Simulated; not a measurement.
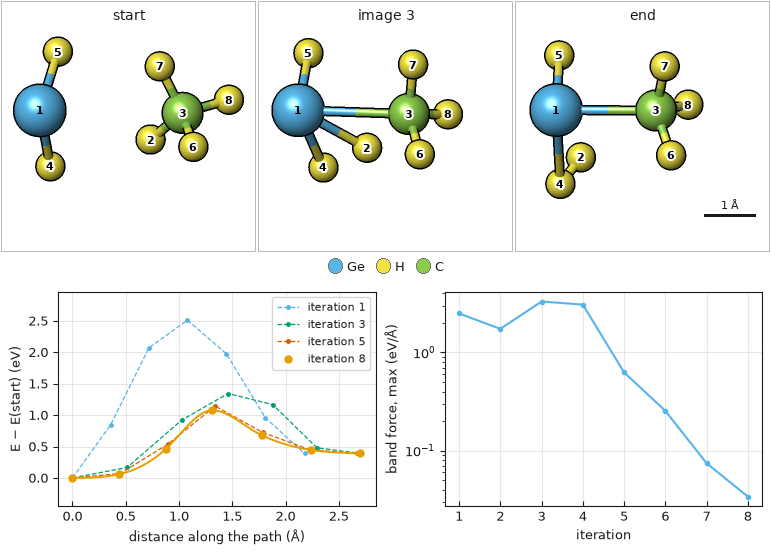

NEB run on CH6Ge, made up of GeH₂ and CH$_{4}$. Images are numbered from 0 (start) to 6 (end). The plot follows the band through its iterations. A ball-and-stick model, seen at a tilt.

All numbers below come from RKS PBE0-D4/def2-SVP. Set-up: 5 movable images; climbing image.

Question: Judge this run.

Answer: The run is converged, with reservations. The band converged in 8 iterations. The largest component of the band force went from 2.5 to 0.034 eV/Å. The climbing image converged on the top of the path. Its curvatures weren't checked. The largest force component is 0.22 eV/Å at the start and 0.32 eV/Å at the end; unless such forces sit on atoms held in place, that end is no minimum, and the barrier measured from it can be far off. The first iteration put the highest image at 2.51 eV. Forward barrier 1.08 eV, backward barrier 0.69 eV, with image 3 at the top; the reaction energy is +0.39 eV.

Limits of the set-up: the start holds two separate molecules, 2.2 Å apart at their closest, whose relative position is a soft coordinate.

Time and hardware: the run behind this (8 atoms in its input) needed 93 s of wall time on 2 threads of Arm Neoverse V1. Command: `dft run in.yaml --threads 2 --pin off --events-out ev --progress --plain --max-ram 4352MiB`. The host was shared with other jobs. The program was a development build.
